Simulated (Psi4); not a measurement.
**MP3/6-31G(d) (spherical functions) run of C6H7N (4-methylpyridine)**

Aim: the energy change on altering one bond length of C6H7N (4-methylpyridine) at MP3/6-31G* (spherical functions), from 2 runs. 

Program for the calculation: Psi4 1.11.

**1. Starting point**

C6H7N: 14 atoms, total charge 0, spin state singlet. SMILES: `Cc1ccncc1`. Geometry: relaxed at PBE0-D4/def2-TZVP.

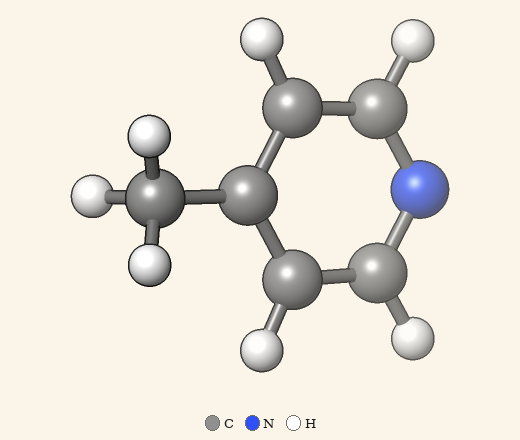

The structure, seen from a chosen angle (carbon grey, nitrogen blue, hydrogen white).

**2. A single-point energy at MP3/6-31G(d) (spherical functions)**

calc.dat

```
memory 1.6 GB

molecule system {
  0 1
  C
  C 1 1.495353
  C 2 1.389911 1 121.62528
  C 3 1.385659 2 119.4531 1 178.6787
  N 4 1.328375 3 123.84535 2 0.09736
  C 5 1.328315 4 116.67263 3 0.06299
  C 6 1.385716 5 123.84473 4 -0.06287
  H 1 1.09121 2 111.38165 7 -150.903
  H 1 1.094337 8 107.447 2 121.05839
  H 1 1.091186 8 108.57061 9 115.93448
  H 3 1.084711 4 119.94811 5 -179.72607
  H 4 1.086949 5 116.15618 6 -179.7544
  H 6 1.086945 5 116.15845 4 179.75477
  H 7 1.084701 6 119.9491 13 -0.08539
  units angstrom
  symmetry c1
}

set basis 6-31G*
set puream true
set e_convergence 1e-09
set d_convergence 1e-08
set scf_type pk
set num_frozen_docc 7
set mp_type conv

E, wfn = energy('mp3', return_wfn=True)
print_variables()
```

Run with:

```console
psi4 calc.dat calc.out -n 1
```

calc.out:

```text
[...]
  Running in c1 symmetry.
[...]
  Nuclear repulsion =  273.298386183069454
[...]
  Multiplicity = 1
[...]
  Nalpha       = 25
  Nbeta        = 25
[...]
    Number of basis functions: 112
[...]
   @RHF iter   1:  -285.61621956032940   -5.96624e-01   3.66053e-03 DIIS/ADIIS
[...]
   @RHF iter  13:  -285.73315180313188   -6.99174e-12   3.49141e-09 DIIS
[...]
    Orbital Energies [Eh]
    ---------------------
    Doubly Occupied:
       1A    -15.557152     2A    -11.266208     3A    -11.266192
       4A    -11.259711     5A    -11.231743     6A    -11.230373
       7A    -11.230344     8A     -1.255663     9A     -1.108274
      10A     -1.027644    11A     -0.968892    12A     -0.852569
      13A     -0.820249    14A     -0.692090    15A     -0.668721
      16A     -0.643528    17A     -0.590104    18A     -0.589349
      19A     -0.558073    20A     -0.547927    21A     -0.525592
      22A     -0.502723    23A     -0.407568    24A     -0.364137
      25A     -0.341531
[...]
  @RHF Final Energy:  -285.73315180313188
   => Energetics <=
    Nuclear Repulsion Energy =            273.2983861830694536
    One-Electron Energy =                -927.0503631883301523
    Two-Electron Energy =                 368.0188252021287667
    Total Energy =                       -285.7331518031318751
[...]
 Multipole Moments:
 ------------------------------------------------------------------------------------
     Multipole            Electronic (a.u.)      Nuclear  (a.u.)        Total (a.u.)
 ------------------------------------------------------------------------------------
 L = 1.  Multiply by 2.5417464519 to convert [e a0] to [Debye]
 Dipole X            :          0.0334794           -0.0366397           -0.0031603
 Dipole Y            :         -0.0003070            0.0001941           -0.0001129
 Dipole Z            :          5.1017751           -6.1799536           -1.0781785
 Magnitude           :                                                    1.0781832
[...]
	SCS-MP2 Total Energy (a.u.)        :  -286.61441460265343
	SOS-MP2 Total Energy (a.u.)        :  -286.60061500509676
[...]
	SOS-PI-MP2 Total Energy (a.u.)     :  -286.66734294370940
[...]
	MP2 Total Energy (a.u.)            :  -286.64201379776665
[...]
	SCS-MP3 Total Energy (a.u.)        :  -286.62246287549152
[...]
	MP3 Total Energy (a.u.)            :  -286.67420688911898
[...]
```

Run time: 29 s. Hardware: 1 thread of Intel Xeon Platinum 8259CL at 2.50GHz (Skylake/Cascade Lake), shared host; peak memory 1.2 GiB.

**3. The distorted shape**

input.in

```
memory 1.6 GB

molecule mol {
  0 1
  C      0.291870    -2.065172     1.514932
  C     -0.099910    -1.150662     0.398572
  C     -0.905680    -1.582282    -0.648468
  C     -1.263820    -0.689132    -1.645498
  N     -0.880010     0.582298    -1.672628
  C     -0.107310     0.993338    -0.673428
  C      0.304800     0.178638     0.368992
  H      0.355970    -3.100752     1.176992
  H     -0.450610    -2.027452     2.317972
  H      1.253460    -1.779642     1.944472
  H     -1.251930    -2.609342    -0.691568
  H     -1.892380    -1.017572    -2.469208
  H      0.455190     2.866310    -0.732270
  H      0.940340     0.579808     1.151122
  symmetry c1
}

set {
  puream true
  e_convergence 1e-09
  d_convergence 1e-08
  scf_type pk
  num_frozen_docc 7
  mp_type conv
}

E, wfn = energy('mp3/6-31G*', return_wfn=True)
print_variables()
```

Run with:

```console
psi4 -n 1 input.in input.out
```

input.out:

```text
[...]
  Running in c1 symmetry.
[...]
  Nuclear repulsion =  270.380519173716209
[...]
  Multiplicity = 1
[...]
  Nalpha       = 25
  Nbeta        = 25
[...]
    Number of basis functions: 112
[...]
   @RHF iter   1:  -285.45028125697803   -7.70699e-01   3.76998e-03 DIIS/ADIIS
[...]
   @RHF iter  14:  -285.58016334114666   -7.44649e-12   6.06057e-09 DIIS
[...]
    Orbital Energies [Eh]
    ---------------------
    Doubly Occupied:
       1A    -15.579308     2A    -11.338029     3A    -11.283232
       4A    -11.274109     5A    -11.249661     6A    -11.242233
       7A    -11.240542     8A     -1.272105     9A     -1.121642
      10A     -1.033428    11A     -0.979678    12A     -0.858555
      13A     -0.816015    14A     -0.692508    15A     -0.682428
      16A     -0.634971    17A     -0.598628    18A     -0.572038
      19A     -0.562810    20A     -0.545023    21A     -0.540326
      22A     -0.453196    23A     -0.377788    24A     -0.366048
      25A     -0.355011
[...]
  @RHF Final Energy:  -285.58016334114666
   => Energetics <=
    Nuclear Repulsion Energy =            270.3805191737162090
    One-Electron Energy =                -920.5827389336516262
    Two-Electron Energy =                 364.6220564187887021
    Total Energy =                       -285.5801633411466582
[...]
 Multipole Moments:
 ------------------------------------------------------------------------------------
     Multipole            Electronic (a.u.)      Nuclear  (a.u.)        Total (a.u.)
 ------------------------------------------------------------------------------------
 L = 1.  Multiply by 2.5417464519 to convert [e a0] to [Debye]
 Dipole X            :         -1.7465261            1.8656463            0.1191202
 Dipole Y            :          1.8280999           -3.0682040           -1.2401042
 Dipole Z            :         -3.7382210            4.5723288            0.8341078
 Magnitude           :                                                    1.4992611
[...]
	SCS-MP2 Total Energy (a.u.)        :  -286.48739976183674
	SOS-MP2 Total Energy (a.u.)        :  -286.47421743410320
[...]
	SOS-PI-MP2 Total Energy (a.u.)     :  -286.54299082586903
[...]
	MP2 Total Energy (a.u.)            :  -286.51376441730389
[...]
	SCS-MP3 Total Energy (a.u.)        :  -286.49523426002236
[...]
	MP3 Total Energy (a.u.)            :  -286.54510241004624
[...]
```

Run time: 28 s. Hardware: 1 thread of Intel Xeon Platinum 8259CL at 2.50GHz (Skylake/Cascade Lake), shared host; peak memory 1.2 GiB.

**4. Outcome**

At MP3/6-31G* (spherical functions), 7 core orbitals frozen:

| quantity | value |
| --- | --- |
| first shape: total energy | -286.67421 Eh |
| first shape: HOMO energy (Hartree–Fock orbitals) | -9.29 eV |
| first shape: LUMO energy (Hartree–Fock orbitals) | 3.50 eV |
| first shape: HOMO–LUMO gap (Hartree–Fock orbitals) | 12.80 eV |
| first shape: correlation energy (7 core orbitals frozen) | -941.1 mEh |
| distorted shape: total energy | -286.54510 Eh |
| distorted shape: HOMO energy (Hartree–Fock orbitals) | -9.66 eV |
| distorted shape: LUMO energy (Hartree–Fock orbitals) | 2.41 eV |
| distorted shape: HOMO–LUMO gap (Hartree–Fock orbitals) | 12.07 eV |
| distorted shape: correlation energy (7 core orbitals frozen) | -964.9 mEh |
| energy change with the C6–H13 bond stretched from 1.087 to 1.957 Å | 3.513 eV |

What this shows: With the C6–H13 bond stretched from 1.087 to 1.957 Å the energy rises by 3.51 eV (339 kJ/mol). The first shape isn't relaxed at this level, so the change isn't measured from a minimum. A restricted reference can't describe the breaking bond well at this length.
